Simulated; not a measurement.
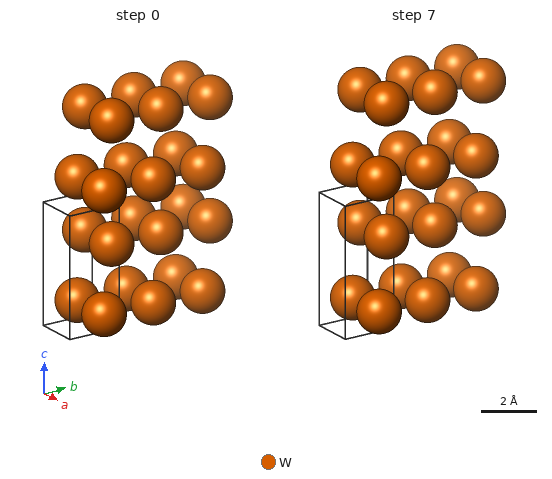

The structure of solid W (built on the hcp type) (coarse preliminary run) before (left) and after (right) a relaxation, at one scale.

Style: spheres-only. Shown: the cell of the calculation, repeated 2 × 3 × 2 with one cell outlined, slightly off an axis.

Theory: DFT PBE, scalar-relativistic, plane waves, PAW.

Input file:
```yaml
crystal:
  lattice:
    - [2.8150416393, 0.0, 0.0]
    - [-1.4075208196, 2.4378975723, 0.0]
    - [0.0, 0.0, 4.5979013441]
  atoms:
    - { symbol: W, position: [0.3333333333, 0.6666666667, 0.75] }
    - { symbol: W, position: [0.6666666667, 0.3333333333, 0.25] }
basis:
  ecutwfc: 600
  ecutrho_ratio: 5
kpoints:
  mp_grid: { grid: [8, 8, 4] }
hamiltonian:
  xc: pbe
scf:
  occupations: { method: gaussian, width: 0.05 }
output:
  forces: true
  stress: true
  eigenvalues: true
relax:
  f_tol: 0.03
  max_steps: 60
  cell: { stress_tol: 0.3 }
```

Q: Summarise the run.

A: After 5 accepted moves (7 points after the start) the energy has fallen by 90.4 meV per atom. All forces vanish by symmetry, so only the cell relaxes. The pressure goes from 11.15 to 0.01 GPa. The line search rejected the trial step at point 3 of the run. At 1 point the geometry stayed and the basis and grid were re-selected for the new cell (energy shift of less than 0.05 meV per atom at most each time). No atom moves by more than 0.005 Å relative to the cell. Cell: a = b 2.815 → 2.770 Å (−1.6 %), c 4.598 → 4.956 Å (+7.8 %). Volume +4.3 %. Among the contacts that change: W1–W2 2.815 → 2.949 Å, W1–W1 2.815 → 2.770 Å. The space group stays P6_3/mmc (No. 194).

Run time: the PBE cell relaxation behind this (2 atoms in its input) took 3.6 s of wall time on 4 threads (processor not recorded). The program was a development build.
